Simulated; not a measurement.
# AsP (puckered monolayer): G0W0 under other settings

A base run on AsP (puckered monolayer), then changed inputs.

Main program and level: unnamed code; G0W0 on PBEsol, plane waves, PAW; PAW set soft_1.

## (1) Starting point

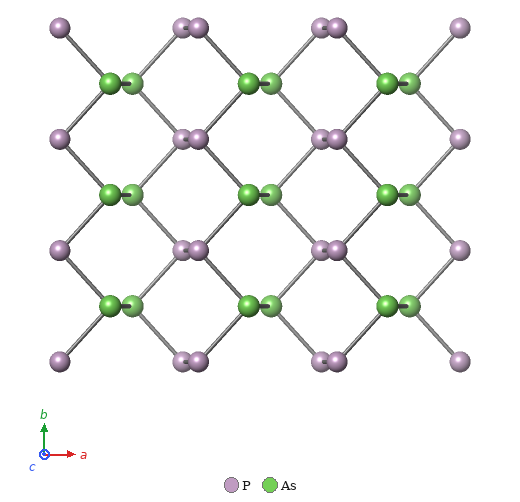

Start, viewed from above; phosphorus pink, arsenic green. 3×3×1 cells are drawn. Some periodic images of atoms are drawn too.

The cell holds 4 atoms: 2 P and 2 As. Cell: a = 4.368 Å, b = 3.507 Å, c = 28.000 Å, α = 90.0°, β = 90.0°, γ = 90.0°. Vacuum lies along c.

The structure was relaxed with PBEsol. The runs that relaxed it are not among those shown. The Coulomb interaction is cut off across the vacuum.

## (2) The base run: 4×4×1 mesh, 386 empty bands, screening to 54 eV, PAW set soft_1 files

Now the one-shot GW correction: screening in the RPA, then the self-energy of the levels asked for. This step takes PAW set soft_1 files.

input.yaml reads:

```yaml
crystal:
  lattice:
    - [4.3684249849, 0.0, 0.0]
    - [0.0, 3.5070573248, 0.0]
    - [0.0, 0.0, 28.0]
  atoms:
    - { symbol: P, position: [0.0561186001, 0.0, 0.5382768935] }
    - { symbol: As, position: [0.4195760041, 0.5, 0.5427027093] }
    - { symbol: As, position: [0.5804239959, 0.5, 0.4572972907] }
    - { symbol: P, position: [0.9438813999, 0.0, 0.4617231065] }
  periodic: [true, true, false]
kpoints:
  mp_grid: { grid: [4, 4, 1] }
hamiltonian:
  xc: pbesol
  pseudopotentials: { kind: paw, paw: { folder: soft_1 }, xc_functional: pbe }
scf:
  occupations: { method: fixed }
gw:
  n_empty_bands: 386
  ecut_chi: 54.0
  qp_bands: [v2, c2]
  qp_kpoints: band_edges
  screening: { model: contour_deformation }
```

Started as:

```bash
dft run input.yaml --threads 4 --pin off --max-ram 17510MiB --backend cpu --events-out ev --progress --plain --runs-dir out
```

Numbers of over 12 decimals in the logs are rounded to 6 here.

What it wrote:

```text
Engine: dft, aarch64-unknown-linux-gnu
Pseudopotentials: kind: paw
Pseudopotential: P, paw, valence charge 5, recommended cutoff 420 eV (normal), soft_1/P.paw
Pseudopotential: As, paw, valence charge 15, recommended cutoff 420 eV (normal), soft_1/As.paw
Functional definition: PBEsol
  exchange = pbesol_x
  correlation = pbesol_c
Crystal: 4 atoms, lattice volume = 428.969 Å³
Basis set: ecut = 420 eV, 8397 PW (Γ)
Bands: 24, of which v1, the nominal top of the filled ones, is band 20 counted from 1 (19 counted from 0)
Symmetry: 4 space group operations
Space group: P2/m (ITA 10), of the structure as read, at distance tolerance 7.5e-5 Å
k-points: 9 of 16
Non-local potential: P, projectors of the file, l = 0: 2, l = 1: 2, l = 2: 1
Non-local potential: As, projectors of the file, l = 0: 2, l = 1: 2, l = 2: 3, l = 3: 1
PAW form: soft (Blöchl's): semilocal exchange-correlation on the pseudo side does not see the compensation charge
PAW frozen core: P, regenerated for the run's functional, and the local potential with it (the file was generated under x = pbe(κ = 0.804, μ = 0.219515), c = pbe(β = 0.066725))
PAW frozen core: As, regenerated for the run's functional, and the local potential with it (the file was generated under x = pbe(κ = 0.804, μ = 0.219515), c = pbe(β = 0.066725))
PAW one-centre angular grid: P, 110 points (default); XC on 64 Gauss nodes
PAW one-centre angular grid: As, 590 points (default); XC on 64 Gauss nodes
Initial density: superposition of atomic densities (neutral atoms: chi_scale 0, normalization atom)
Initial wavefunctions: pseudopotential atomic-orbital guess
Functional: x = pbesol(κ = 0.804, μ = 0.123457), c = pbesol(β = 0.046)
iter 1 solved again at ethr=2.07e-3 eV; its pass at ethr=3.10e-3 eV (dr2=8.30e-1 eV) is discarded
SCF iter   1: F=—  HF=-11105.908248 eV  |F-HF|=—  |Δ(HF+E_count)|=         —  Δρ=1.47e-2  dr2=8.37e-1  ethr=2.07e-3  ⟨swp⟩=1.6  Hψ=1428  notcnv=0  defer=13
preconditioner: auto → Resta (q_TF=auto, 1.837 Å⁻¹)  ε∞=1.9  [insulator: Δε(μ)=0.891 eV  Ē_g=8.637 eV  n_scr=44 (ndim 8)  ℏωp=8.0 eV  f_vac=0.755  ε∞_Penn≈1.9  vacuum switching on, ρ_ref=5.4e-3 e/Å³]
SCF iter   2: F=—  HF=-11105.717506 eV  |F-HF|=—  |Δ(HF+E_count)|=   1.91e-1  Δρ=7.39e-3  dr2=1.66e-1  ethr=2.07e-3  ⟨swp⟩=2.9  Hψ=343  notcnv=0  defer=17
SCF iter   3: F=—  HF=-11105.686840 eV  |F-HF|=—  |Δ(HF+E_count)|=   3.07e-2  Δρ=1.93e-3  dr2=2.80e-2  ethr=4.16e-4  ⟨swp⟩=3.3  Hψ=390  notcnv=0  defer=18
SCF iter   4: F=—  HF=-11105.680730 eV  |F-HF|=—  |Δ(HF+E_count)|=   6.11e-3  Δρ=3.84e-4  dr2=4.80e-4  ethr=6.99e-5  ⟨swp⟩=3.6  Hψ=390  notcnv=0  defer=18
SCF iter   5: F=—  HF=-11105.681199 eV  |F-HF|=—  |Δ(HF+E_count)|=   4.68e-4  Δρ=1.00e-4  dr2=7.88e-5  ethr=1.20e-6  ⟨swp⟩=3.1  Hψ=474  notcnv=0  defer=18
[...]
E_band       = -1021.405229
  E_kinetic    = 329.103957
  E_local      = -57041.419353  (includes V_loc(G=0)·N_el)
  E_nonlocal   = -717.527829
  E_hartree    = 28458.952976
  E_xc         = -282.436569
  E_vxc        = -267.009410  (∫ρ·V_xc dr)
  E_paw        = -5028.880915  (= ΣΔE_a)
  E_vpaw       = -242.427070  (= ΣTr[D̂ρ^β])
  E_aug_tail   = -0.000013  (compensation charges beyond the density's cutoff)
  E_ewald      = 23174.501495
  E_core_change = 2.025053  (= ΣΔE_core)
  E_smearing   = -0.000000  (= −TS)
  E_closure    = -0.000000  (closes the sum)
  Σ components = -11105.681198   (vs F -11105.681198, Δ=0.00e0)
--- Band table (eV; the first three rows and the last of 9) ---
  k-point 0: bands = [... 16 lower, -7.9831, -6.5473, -6.1312, -4.6785, -4.0097, -2.9824, -2.0258, -1.2037]
  k-point 1: bands = [... 16 lower, -8.4495, -7.0052, -6.2633, -5.2953, -3.3623, -3.3405, -1.8580, -1.1006]
  k-point 2: bands = [... 16 lower, -7.3271, -6.9381, -6.9197, -6.2700, -3.4255, -3.2684, -3.0671, -2.9524]
  k-point 8: bands = [... 16 lower, -9.3711, -8.9884, -6.3298, -6.1150, -2.3271, -1.8852, -0.0357, 0.0539]
--- G₀W₀: contour deformation, 7 samples at zero and on the imaginary axis and 1 off it, 16 q-points, 386 empty bands' worth ---
  eigenvalues of the whole cell's RPA ε∞ on this k-mesh (on a slab, of 1 + 4πα/V) = 1.1650, 3.6148, 7.1416; static W/v taken at q = 0 is 0.427532
  gw.qp_kpoints: band_edges: 6 of 9 stored k-points solved, in 1 pass; an edge of the gap read off the rows below is read off those points alone
    valence top: of the k-points left out ik 4 came nearest to being solved in a further pass, in band 20 (counted from 1, as in the quasiparticle table): it holds the edge there only if its correction is more favourable than any solved in that band by at least 0.853 eV; those differ by 0.175 eV
    conduction bottom: of the k-points left out ik 4 came nearest to being solved in a further pass, in band 21 (counted from 1, as in the quasiparticle table): it holds the edge there only if its correction is more favourable than any solved in that band by at least 1.178 eV; those differ by 0.123 eV
    ik  band        ε_KS         Σx   Σc(E_QP)       V_xc       Z   E_QP_lin       E_QP  E_QP is
     0    19     -6.1312   -16.6301     1.7345   -14.7700  0.6573    -6.2590    -6.2567  root
     0    20     -4.6785   -15.7263     1.2969   -14.2872  0.6633    -4.8234    -4.8206  root
     0    21     -4.0097    -7.5721    -3.1435   -11.0752  0.6795    -3.6227    -3.6501  root
     0    22     -2.9824    -7.5505    -4.0557   -12.0611  0.6713    -2.4718    -2.5274  root
     1    19     -6.2633   -15.2176     1.8408   -13.1516  0.6482    -6.4971    -6.4885  root
     1    20     -5.2953   -15.5797     1.4576   -13.9666  0.6574    -5.4542    -5.4506  root
     1    21     -3.3623    -7.5620    -3.3895   -11.3406  0.6758    -2.9402    -2.9732  root
     1    22     -3.3405    -8.9900    -3.5268   -12.9879  0.6711    -2.8085    -2.8694  root
[...]
6    19     -5.5197   -15.4150     0.9235   -14.4530  0.6630    -5.5584    -5.5582  root
     6    20     -5.0850   -14.4213     0.6183   -13.7422  0.6687    -5.1462    -5.1458  root
     6    21     -3.0886   -10.2595    -3.3218   -14.0637  0.6653    -2.5413    -2.6062  root
     6    22     -2.6321   -10.2698    -3.4838   -14.2578  0.6626    -2.0522    -2.1279  root
[key lines of the parts left out:]
SCF converged after 8 iterations
Free energy (F): -11105.681198 eV
Fermi energy:    -4.678522 eV
```

Elapsed: 2.1 min, on 4 threads of Arm Neoverse V1, shared host; peak memory 2.6 GiB.

Numbers from this step:

| Quantity | Value |
| --- | --- |
| bands summed | 406 |
| plane waves in the screening matrix | 385 |
| q-points in the mesh | 16 |
| G0W0 gap on the mesh | 1.170 eV |
| k of the valence top | 0, 0, 0 |
| k of the conduction bottom | 0, 0, 0 |
| starting gap on the mesh | 0.6688 eV |
| Z at the valence top | 0.6633 |
| Z at the conduction bottom | 0.6795 |
| least direct G0W0 gap on the computed points | 1.170 eV |

The gap on the mesh goes from 0.67 eV to 1.17 eV, a correction of +0.50 eV. Between the two edge states, bare exchange in place of the xc potential would open the gap by 4.94 eV, and correlation takes back 4.44 eV.

## (3) Variant: frequency model

Changes to input.yaml since step 2:

```diff
@@ -23,2 +23,2 @@
   qp_kpoints: band_edges
-  screening: { model: contour_deformation }
+  screening: { model: godby_needs }
```

What it wrote:

```text
[...]
Crystal: 4 atoms, lattice volume = 428.969 Å³
Basis set: ecut = 420 eV, 8397 PW (Γ)
Bands: 24, of which v1, the nominal top of the filled ones, is band 20 counted from 1 (19 counted from 0)
Symmetry: 4 space group operations
[...]
k-points: 9 of 16
[...]
SCF iter   8: F=-11105.681198 eV  HF=-11105.681198 eV  |F-HF|=3.84e-8  |Δ(HF+E_count)|=   2.59e-7  Δρ=2.24e-6  dr2=3.76e-8  ethr=2.50e-10  ⟨swp⟩=12.9  Hψ=1167  notcnv=0
SCF 1 converged in 8 iterations: F = -11105.681198 eV  dr2 = 3.76e-8
[...]
NSCF: frozen V_eff on 9 k-points
G₀W₀ screening: q 1/9
[... further progress lines ...]
SCF converged after 8 iterations
Free energy (F): -11105.681198 eV
[...]
Internal energy: -11105.681198 eV  (E = F + TS)
E sigma→0 (E₀):  -11105.681198 eV
Fermi energy:    -4.678522 eV
[...]
--- Band table (eV; the first three rows and the last of 9) ---
  k-point 0: bands = [... 16 lower, -7.9831, -6.5473, -6.1312, -4.6785, -4.0097, -2.9824, -2.0258, -1.2037]
  k-point 1: bands = [... 16 lower, -8.4495, -7.0052, -6.2633, -5.2953, -3.3623, -3.3405, -1.8580, -1.1006]
  k-point 2: bands = [... 16 lower, -7.3271, -6.9381, -6.9197, -6.2700, -3.4255, -3.2684, -3.0671, -2.9524]
  k-point 8: bands = [... 16 lower, -9.3711, -8.9884, -6.3298, -6.1150, -2.3271, -1.8852, -0.0357, 0.0539]
--- G₀W₀: ω_p = 28.6979 eV, 16 q-points, 386 empty bands' worth ---
[...]
GN-PPA: 917810/2401395 pairs with Re ω̃² < 0 across q-mesh
[...]
0    19     -6.1312   -16.6301     1.7023   -14.7700  0.7522    -6.2892    -6.2890  root
     0    20     -4.6785   -15.7263     1.2629   -14.2872  0.7544    -4.8551    -4.8547  root
     0    21     -4.0097    -7.5721    -3.1036   -11.0752  0.7712    -3.6084    -3.6102  root
     0    22     -2.9824    -7.5505    -3.9804   -12.0611  0.7655    -2.4486    -2.4521  root
     1    19     -6.2633   -15.2176     1.7540   -13.1516  0.7492    -6.5766    -6.5753  root
     1    20     -5.2953   -15.5797     1.4086   -13.9666  0.7511    -5.5002    -5.4997  root
     1    21     -3.3623    -7.5620    -3.3333   -11.3406  0.7697    -2.9146    -2.9170  root
     1    22     -3.3405    -8.9900    -3.4376   -12.9879  0.7629    -2.7766    -2.7802  root
[...]
6    19     -5.5197   -15.4150     0.8951   -14.4530  0.7548    -5.5866    -5.5866  root
     6    20     -5.0850   -14.4213     0.5851   -13.7422  0.7609    -5.1791    -5.1790  root
     6    21     -3.0886   -10.2595    -3.2101   -14.0637  0.7576    -2.4905    -2.4945  root
     6    22     -2.6321   -10.2698    -3.3443   -14.2578  0.7593    -1.9835    -1.9883  root
```

Elapsed: 2 min, on 4 threads; peak memory 2.6 GiB.

The G0W0 gap on the mesh is 1.245 eV.

Against the base:

```tsv
setting	base	variant
frequency model	contour deformation	plasmon pole
```

```tsv
quantity	variant	base
starting gap on the mesh	0.669	0.669
G0W0 gap on the mesh	1.245	1.170
least direct G0W0 gap on the computed points	1.245	1.170
Z at the valence top	0.754	0.663
Z at the conduction bottom	0.771	0.680
```

## (4) Outcome

```json
{
 "base": "1.17 eV, 2.1 min",
 "frequency model": "1.24 eV, 2 min"
}
```

**Reading.** Frequency model: the gap moves by +0.07 eV. All runs here use a coarse mesh and modest cutoffs; they test settings and are not final values. The mesh in the plane is coarse for a sheet; gap and any exciton binding can still move on denser ones. The many-body steps are scalar-relativistic: spin-orbit coupling is not in them.

[Paths, hosts, dates, memory and timing lines, banners, echoed tables and standing remarks are left out of the program output.]

[Logs are printed without paths, hosts, clocks, repeated set-up lines and the standing remarks that a program may print on its own settings, such as how far it seeks lower states.]

[Runs of the session that timed out or met a known fault of the program may be left out.]

[Cells called generated may have been cut or substituted from an entry of the Crystallography Open Database or the Materials Project.]

[Hosts, paths, dates, database ids (printed as entryN), source tags and the programs' standing remarks are cut or masked in the printed files.]
